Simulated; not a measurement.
# LiTaO2: magnetic order and moments, part 3 of 4

This session on LiTaO2 sets out to relax the cell, then find which magnetic order is lowest, then follow the energy without spin against volume.

DFT PBE, scalar-relativistic, plane waves, PAW. The steps go on from the part before.

### 6 Magnetic start: antiferromagnetic, doubled cell, propagation vector (0, 0, 1/2)

The input, input.yaml:

```yaml
crystal:
  lattice:
    - [1.4360874107, 0.8291254531, 5.4242758122]
    - [-1.4360874107, 0.8291254531, 5.4242758122]
    - [0.0, -3.3165018126, 10.8485516243]
  atoms:
    - { symbol: Li, position: [0.0, 0.0, 1.0] }
    - { symbol: Ta, position: [0.5, 0.5, 0.25], spin: 1.0 }
    - { symbol: O, position: [0.2533569386, 0.2533569386, 0.1266784693] }
    - { symbol: O, position: [0.7466430614, 0.7466430614, 0.3733215307] }
    - { symbol: Li, position: [0.0, 0.0, 0.5] }
    - { symbol: Ta, position: [0.5, 0.5, 0.75], spin: -1.0 }
    - { symbol: O, position: [0.2533569386, 0.2533569386, 0.6266784693] }
    - { symbol: O, position: [0.7466430614, 0.7466430614, 0.8733215307] }
basis:
  ecutwfc: 420
kpoints:
  mp_grid: { grid: [18, 18, 9] }
hamiltonian:
  xc: pbe
scf:
  occupations: { method: gaussian, width: 0.1 }
output:
  forces: true
  stress: true
  eigenvalues: true
  populations: true
  write_density: true
  write_potential: true
  elf: true
  volumetric_format: npy
magnetization:
  spin_polarized: true
```

The run is started by

```console
$ dft run input.yaml --threads 1 --pin off --max-ram 2560MiB --backend cpu --events-out ev --progress --plain --runs-dir out
```

Output:

```text
Warning: RAYON_NUM_THREADS=1 ignored (pool sized by the plan → 1); use --threads N
basis.fft_grid_basis auto: the FFT boxes are laid along the combinations [[1, -1, 0], [0, 1, 0], [-1, -1, 1]] of the cell's own vectors, 2.872, 5.672 and 4.975 Å long. The dense box has 20×40×36 points. Along the cell's own vectors, as sized, it would have 40×40×80, 4.44 times as many. Of the 4 symmetry operations that the crystal satisfies within crystal.symmetry.tolerance (time reversal apart; of a slab, those that keep its plane) the dense box along the cell's own vectors carries 4, and the one as laid loses 2 of those. basis.fft_grid_basis: typed keeps the cell's own vectors: state it where this run's energies or levels are differenced outside the engine with another run's, or held beside a run that keeps those vectors. Those combinations have planes normal to reciprocal vector 3, as the cell's own vectors have. Each planar average written beside output.write_density, output.write_potential has a row for each plane of the box: 36. The volumetric files lie along those combinations, not along the cell's own vectors: a cube or XSF file states them, and fields.json those of NumPy files.
Engine: dft, x86_64-unknown-linux-gnu
Pseudopotentials: kind: paw
Pseudopotential: Li, paw, valence charge 3, recommended cutoff 420 eV (normal), Li.paw
Pseudopotential: Ta, paw, valence charge 13, recommended cutoff 420 eV (normal), Ta.paw
Pseudopotential: O, paw, valence charge 6, recommended cutoff 420 eV (normal), O.paw
Functional definition: PBE
  parameter kappa = 0.804
  parameter beta = 0.06672455060314922
  exchange = pbe_x(kappa = kappa, mu = beta*pi^2/3)
  correlation = pbe_c(beta = beta)
Crystal: 8 atoms, lattice volume = 77.504 Å³
Basis set: ecut = 420 eV, 1545 PW (Γ), FFT grids on a1−a2, a2, −a1−a2+a3, exchange–correlation on 40×80×72 points (8 copies of the dense FFT grid, shifted against one another)
Bands: 37, of which v1, the nominal top of the filled ones, is band 28 counted from 1 (27 counted from 0)
Symmetry: 4 space group operations
Space group: C2/m (ITA 12), of the structure as read, at distance tolerance 4.3e-5 Å
Magnetic group: BNS 12.63 (UNI 70), of the structure as read, at distance tolerance 4.3e-5 Å
k-points: 775 of 2916
Non-local potential: Li, projectors of the file, l = 0: 3, l = 1: 2, l = 2: 1
Non-local potential: Ta, projectors of the file, l = 0: 3, l = 1: 2, l = 2: 2, l = 3: 1
Non-local potential: O, projectors of the file, l = 0: 2, l = 1: 2, l = 2: 1
PAW form: soft (Blöchl's): semilocal exchange-correlation on the pseudo side does not see the compensation charge
PAW one-centre angular grid: Li, 110 points (default); XC on 64 Gauss nodes
PAW one-centre angular grid: Ta, 590 points (default); XC on 64 Gauss nodes
PAW one-centre angular grid: O, 110 points (default); XC on 64 Gauss nodes
Initial density: superposition of atomic densities (chi_scale 0.1, normalization cell, long waves kept (reshape's long-wave potential 0.19 eV rms))
Starting moments: Σ|m| = 2 μB on 2 of 8 sites
Starting magnetic order: antiferromagnet; a translation exchanges its spin sublattices: spin-degenerate at every k-point
Initial wavefunctions: pseudopotential atomic-orbital guess
Functional: x = pbe(κ = 0.804, μ = 0.2195149727645171), c = pbe(β = 0.06672455060314922)
SCF iter   1: F=—  HF=-22551.427265 eV  |F-HF|=—  |Δ(HF+E_count)|=         —  Δρ=3.77e-2 (↑3.77e-2 ↓3.77e-2)  dr2=4.83e0  dr2_m=2.15e-1  M=0.000 μB ∫|m|=0.244 μB  β_m=0.30  ethr=3.10e-3  ⟨swp⟩=5.9  Hψ=122327  notcnv=0  defer=289
Mixer restart at iter 1: flushing history
preconditioner: auto → Kerker (q_TF=auto, 2.584 Å⁻¹)  [metal: Δε(μ)=0.004 eV  Ē_g=11.617 eV  σ=0.100 eV  W_gap=0.02  n_scr=22 (ndim 8)  ℏωp=25.3 eV  f_vac=0.000  D(μ)=1.75/eV (n_scr^D=8)]
spin=Collinear: Kerker preconditioning applied to the charge; magnetization (m = ρ↑ − ρ↓) channel mixes plain (no charge-response kernel on spin).
SCF iter   2: F=—  HF=-22551.363997 eV  |F-HF|=—  |Δ(HF+E_count)|=   6.33e-2  Δρ=2.50e-2 (↑2.50e-2 ↓2.50e-2)  dr2=2.65e0  dr2_m=1.11e-1  M=0.000 μB ∫|m|=0.202 μB  β_m=0.61  ethr=3.10e-3  ⟨swp⟩=2.0  Hψ=40209  notcnv=0  defer=1350
SCF iter   3: F=—  HF=-22551.036783 eV  |F-HF|=—  |Δ(HF+E_count)|=   3.27e-1  Δρ=6.73e-3 (↑6.73e-3 ↓6.73e-3)  dr2=5.32e-1  dr2_m=2.92e-3  M=0.000 μB ∫|m|=0.059 μB  β_m=0.68  ethr=3.10e-3  ⟨swp⟩=2.6  Hψ=48469  notcnv=0  defer=1351
SCF iter   4: F=—  HF=-22550.913884 eV  |F-HF|=—  |Δ(HF+E_count)|=   1.23e-1  Δρ=3.44e-3 (↑3.44e-3 ↓3.44e-3)  dr2=6.44e-2  dr2_m=9.25e-4  M=0.000 μB ∫|m|=0.011 μB  β_m=0.84  ethr=9.50e-4  ⟨swp⟩=2.5  Hψ=45983  notcnv=0  defer=1484
SCF iter   5: F=—  HF=-22550.921419 eV  |F-HF|=—  |Δ(HF+E_count)|=   7.54e-3  Δρ=8.14e-4 (↑8.14e-4 ↓8.14e-4)  dr2=3.08e-3  dr2_m=1.36e-5  M=0.000 μB ∫|m|=0.006 μB  β_m=0.92  ethr=1.15e-4  ⟨swp⟩=2.0  Hψ=44185  notcnv=0  defer=1484
SCF iter   6: F=—  HF=-22550.921240 eV  |F-HF|=—  |Δ(HF+E_count)|=   1.79e-4  Δρ=2.31e-4 (↑2.31e-4 ↓2.31e-4)  dr2=3.31e-4  dr2_m=2.42e-7  M=0.000 μB ∫|m|=0.000 μB  β_m=0.96  ethr=5.50e-6  ⟨swp⟩=2.5  Hψ=48322  notcnv=0  defer=1484
SCF iter   7: F=—  HF=-22550.921219 eV  |F-HF|=—  |Δ(HF+E_count)|=   2.05e-5  Δρ=6.40e-5 (↑6.40e-5 ↓6.40e-5)  dr2=1.31e-5  dr2_m=1.17e-8  M=0.000 μB ∫|m|=0.000 μB  β_m=0.98  ethr=5.91e-7  ⟨swp⟩=2.0  Hψ=39117  notcnv=0  defer=1484
SCF iter   8: F=—  HF=-22550.921226 eV  |F-HF|=—  |Δ(HF+E_count)|=   6.36e-6  Δρ=1.93e-5 (↑1.93e-5 ↓1.93e-5)  dr2=1.44e-6  dr2_m=3.52e-9  M=0.000 μB ∫|m|=0.000 μB  β_m=0.99  ethr=2.33e-8  ⟨swp⟩=2.0  Hψ=41426  notcnv=0  defer=1484
SCF iter   9: F=—  HF=-22550.921226 eV  |F-HF|=—  |Δ(HF+E_count)|=   3.60e-7  Δρ=3.04e-6 (↑3.04e-6 ↓3.04e-6)  dr2=2.51e-8  dr2_m=6.96e-10  M=0.000 μB ∫|m|=0.000 μB  β_m=1.00  ethr=2.58e-9  ⟨swp⟩=2.0  Hψ=39484  notcnv=0  defer=1484
SCF iter  10: F=—  HF=-22550.921226 eV  |F-HF|=—  |Δ(HF+E_count)|=   1.84e-8  Δρ=6.82e-7 (↑6.82e-7 ↓6.82e-7)  dr2=1.46e-9  dr2_m=2.32e-12  M=0.000 μB ∫|m|=0.000 μB  β_m=1.00  ethr=4.47e-11  ⟨swp⟩=2.0  Hψ=40982  notcnv=0  defer=1484
SCF iter  11: F=-22550.921226 eV  HF=-22550.921226 eV  |F-HF|=1.64e-10  |Δ(HF+E_count)|=  8.00e-10  Δρ=2.86e-7 (↑2.86e-7 ↓2.86e-7)  dr2=3.41e-10  dr2_m=1.62e-13  M=0.000 μB ∫|m|=0.000 μB  ethr=2.62e-12  ⟨swp⟩=11.4  Hψ=153877  notcnv=0
SCF 1 converged in 11 iterations: F = -22550.921226 eV  dr2 = 3.41e-10
WARN: the starting moments were not kept: the SCF closed with an absolute magnetisation of 8.3e-7 μB, where they sum to 2 μB in size (2 sites). That is at most 0.1 of that sum. Measured as dr2_m measures the in/out step, that magnetisation stands 5.5e-14 eV from none, at or under the dr2_threshold of 1.0e-7 eV: it is no larger than a step whose dr2_m would equal this threshold. The system may hold no moment; this SCF shows only that its start led to no more than that. To try another start: raise the starting moments (crystal.atoms[].spin, magnetization.per_species, magnetization.initial_magnetization, or on a non-collinear deck that types none of these the spinor_matrix: blocks that start its atoms; where the total moment is fixed, keep their sum and leave initial_magnetization as it is; typed ones take the place of any that the run laid by itself, positive ones on a crystal's lanthanoids without a Hubbard term where scf.initial_density.shell_occupations: [] is typed) or, if the notice of its spin-set hold's release reads "site moments contracting" or "site moments show no strong build", lengthen the hold (scf.mixing.spin_hold: { on: { confirm: 4 } }). Each may lead to a state that holds a moment. A second SCF, from the converged charge density, with the starting moments and any scf.initial_density.shell_occupations laid on it anew, would have followed, and was not run: the deck does not ask for one (magnetization.retry_lost_moments is false, the default). To let it run, set magnetization.retry_lost_moments: true and run the deck again, where that key's refused combinations let it; where memory then withholds it, that run's warning says so.
SCF converged after 11 iterations
Magnetization: 0.0000 μB (28.0000 up, 28.0000 down)
Absolute magnetization: 0.0000 μB (∫|ρ↑−ρ↓|, with the PAW one-centre terms)
Spin contamination: 0.0000 ħ² per cell (⟨S²⟩ above its minimum at these occupations)
Per-site moments (μB) at R_I (Å): [(1.481462465627152e-16, 0.8695386044096053), (-1.530324151181135e-7, 0.8980626929164909), (-2.7635830740629436e-9, 0.8695386044096058), (-2.763582830168428e-9, 0.8695386044096058), (-1.481462451079386e-16, 0.8695386044096056), (1.5303241511811333e-7, 0.8980626929164905), (2.763583074062944e-9, 0.8695386044096053), (2.7635828301684645e-9, 0.8695386044096056)]
Free energy (F): -22550.921226 eV
Harris-Foulkes:  -22550.921226 eV  (|F-HF|=1.64e-10)
Internal energy: -22550.915235 eV  (E = F + TS)
E sigma→0 (E₀):  -22550.918230 eV
Entropy (-TS):   -0.005991 eV (-0.749 meV/atom)
Fermi energy:    13.851234 eV
--- Per-component energies (eV) ---
  E_band       = -408.777298
  E_kinetic    = 1485.010525
  E_local      = -2953.595971  (includes V_loc(G=0)·N_el)
  E_nonlocal   = 155.240831
  E_hartree    = 1058.723631
  E_xc         = -757.403726
  E_vxc        = -817.681167  (∫ρ·V_xc dr)
  E_paw        = -17468.331302  (= ΣΔE_a)
  E_vpaw       = -395.208621  (= ΣTr[D̂ρ^β])
  E_aug_tail   = 0.009977  (compensation charges beyond the density's cutoff)
  E_ewald      = -4070.569200
  E_smearing   = -0.005991  (= −TS)
  E_closure    = 0.000000  (closes the sum)
  Σ components = -22550.921226   (vs F -22550.921226, Δ=0.00e0)
--- Forces (eV/Å), atoms counted from 1 ---
  atom   1  Li    -0.00000000    -0.00000000     0.00000000
  atom   2  Ta     0.00000000     0.00000000     0.00000000
  atom   3  O     -0.00000000    -0.00000020     0.00151215
  atom   4  O      0.00000000     0.00000020    -0.00151215
  atom   5  Li    -0.00000000     0.00000000    -0.00000000
  atom   6  Ta    -0.00000000     0.00000000     0.00000000
  atom   7  O     -0.00000000    -0.00000020     0.00151215
  atom   8  O      0.00000000     0.00000020    -0.00151215
  max |Σ_I F_I| component: 7.99e-30 eV/Å
--- Stress (GPa, compression-positive) ---
       -0.002757      -0.000000      -0.000000
       -0.000000      -0.002763       0.000002
       -0.000000       0.000004       0.047087
  P = ⅓ Tr σ = 0.0139 GPa (0.139 kbar)
--- Band table (eV; the first three rows and the last of 1550) ---
  k-point 0 ↑: bands = ["-55.0708", "-54.9693", "-31.9428", "-31.9134", "-22.3371", "-21.7624", "-21.4734", "-21.3725", "-21.0983", "-21.0983", "-6.8264", "-6.0529", "-5.5638", "-5.1168", "5.2493", "5.5357", "6.6734", "7.6339", "8.2683", "8.6710", "8.6710", "9.2616", "9.5857", "9.9443", "10.4496", "10.4496", "11.7213", "12.7446", "14.4748", "14.4748", "16.5542", "17.9074", "18.0987", "18.0987", "18.2182", "18.3500", "19.3868"]
  k-point 1 ↑: bands = ["-55.0677", "-54.9724", "-31.9419", "-31.9143", "-22.3028", "-21.7540", "-21.4824", "-21.3645", "-21.1392", "-21.1068", "-6.7833", "-6.0455", "-5.5707", "-5.1646", "5.3332", "5.6555", "6.6374", "7.7350", "8.2983", "8.4894", "8.6901", "9.1829", "9.6782", "9.9421", "10.2462", "10.3968", "11.7693", "12.7979", "14.3782", "14.5627", "16.7219", "17.8136", "17.9017", "17.9383", "18.1301", "18.2387", "19.2488"]
  k-point 2 ↑: bands = ["-55.0590", "-54.9813", "-31.9394", "-31.9169", "-22.2031", "-21.7297", "-21.5081", "-21.3413", "-21.2554", "-21.1313", "-6.6605", "-6.0292", "-5.5899", "-5.2946", "5.5702", "5.9925", "6.5935", "7.9261", "8.1338", "8.3831", "8.7332", "9.0146", "9.6971", "9.7841", "9.9354", "10.2631", "11.9103", "12.9278", "14.1601", "14.8185", "16.9182", "17.1158", "17.8116", "17.8430", "17.8710", "18.2184", "18.9968"]
  k-point 774 ↓: bands = ["-55.0290", "-55.0114", "-31.9308", "-31.9256", "-21.8529", "-21.6561", "-21.6270", "-21.5945", "-21.2613", "-21.2137", "-6.1043", "-5.9436", "-5.8061", "-5.7514", "6.6008", "6.8075", "6.9366", "6.9847", "7.9951", "8.2474", "8.7978", "8.8565", "9.2275", "9.3566", "9.7338", "9.8381", "12.3687", "12.8220", "14.5206", "15.0419", "15.7594", "16.4213", "17.5135", "17.7819", "18.5625", "18.7747", "18.8108"]
--- Löwdin populations: 8 sites ---
  site symbol       q [e]    m [muB]
     0     Li      2.2787     0.0000
     1     Ta     12.0082    -0.0000
     2      O      6.7835     0.0000
     3      O      6.7835     0.0000
     4     Li      2.2787     0.0000
     5     Ta     12.0082     0.0000
     6      O      6.7835    -0.0000
     7      O      6.7835    -0.0000
  spilling = 0.005215 (of n_electrons = 56.000000)
```

Wall time 77 s (1 thread of AMD EPYC 9R45 (Zen 5), shared host); peak memory 2 GiB.

Site by site:

| atom | Löwdin electrons |
| --- | --- |
| Li1 | 2.28 |
| Ta2 | 12.01 |
| O3 | 6.78 |
| O4 | 6.78 |
| Li5 | 2.28 |
| Ta6 | 12.01 |
| O7 | 6.78 |
| O8 | 6.78 |

The Löwdin counts miss 0.29 of the 56 electrons, which the atomic orbitals do not span, so they are no charges.

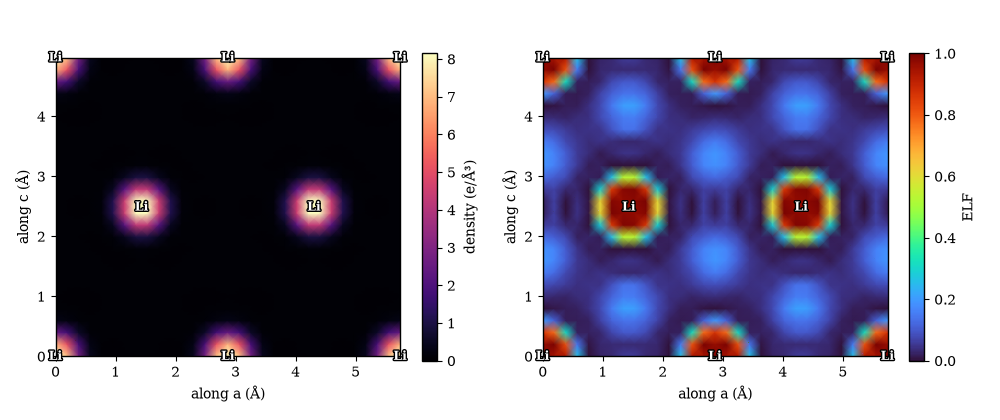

Density (left) and ELF (right) in a lattice plane of the grid's cell (edges 2.87 and 4.97 Å, at 0.000 of the third edge), which holds Li. Only atoms in the plane are labelled; the density scale stops at 8.15 e/Å³. Both are smooth fields of the valence electrons: close to the nuclei they are not physical.

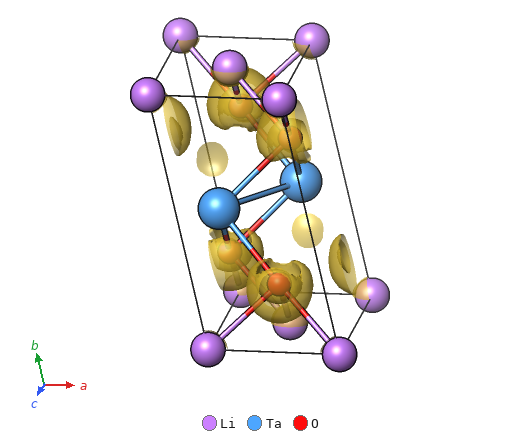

Surface of ELF = 0.80, drawn in one cell.

Outside the cores ELF peaks at 0.86 in the shell around O, 0.6 Å from O; 0.86 beside O, off the lines to its neighbours, 0.6 Å from O.

Read-out: -2818.8648 eV/atom at zero smearing, pressure 0.01 GPa and no gap on the mesh. The moments have vanished. The log warns that the starting moments were lost; that the state wasn't tested for a lower one.

### 7 Which state is lowest

All runs keep the base geometry. A propagation vector, in units of the reciprocal vectors, doubles the cell. Energies are extrapolated to zero smearing. Site moments are spin moments in atom-centred spheres that scale with the neighbour distance.

| start | ends | energy above the lowest (meV/atom) | site moments (μB) | gap on the mesh (eV) | pressure (GPa) | CPU time |
| --- | --- | --- | --- | --- | --- | --- |
| no spin | non-magnetic (imposed) | 0.00 | none | metal | 0.0 | 33 s |
| large parallel starting moments | non-magnetic | 0.00 | none over 0.05 | metal | 0.0 | 21 s |
| antiferromagnetic, doubled cell, propagation vector (0, 0, 1/2) | non-magnetic | 0.00 | none over 0.05 | metal | 0.0 | 77 s |

[end of part 3 of 4]
